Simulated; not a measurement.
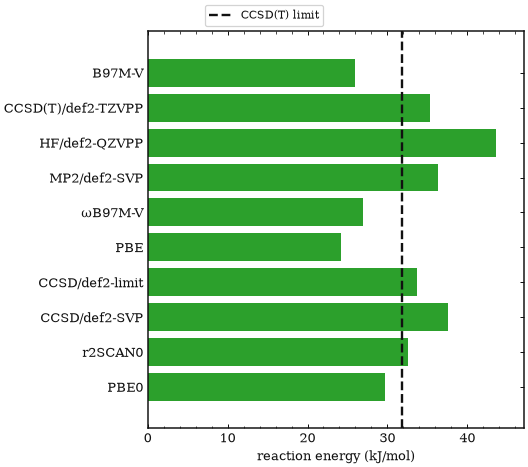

Electronic reaction energy of C₂H₈SeSi (C[SiH2][Se]C) + CH₃AlF₂Se (C[Se][Al]([F])[F]) → C₂H₈Se₂Si (C[SiH2][Se][Se]C) + CH₃AlF₂ ([CH3][Al]([F])[F]) (SMILES in brackets) at several levels (functionals in def2-TZVPP unless a basis is named), isolated molecules at PBE0-D4 triple-zeta geometries, minima by their frequencies, no zero-point or thermal terms. The line is frozen-core CCSD(T) at the basis limit (MP2 extrapolated from triple and quadruple zeta, plus CCSD(T) less MP2 in a smaller set). No dispersion term is added to PBE, r2SCAN0 and PBE0. The distance of CCSD(T)/def2-TZVPP, MP2/def2-SVP and CCSD/def2-SVP to the limit includes basis error.

Q: Which level comes closest to the line (CCSD(T) limit), and which misses most?

A: Closest r2SCAN0 (32.6 kJ/mol), against 31.8 kJ/mol; farthest HF/def2-QZVPP (43.6 kJ/mol).

Q: What do zero-point energy and temperature add?

A: Zero-point change −5.2 kJ/mol; at 298.15 K and 1 bar the CCSD(T) limit plus thermal terms gives an enthalpy of reaction of 27.2 and a free energy of 26.3 kJ/mol (harmonic PBE0-D4 modes, ideal gas).

Known limits of this run: no scalar relativity up to krypton; outer-core shells are correlated without core-valence functions, which makes the correlated values less sure; one conformer of each flexible molecule.
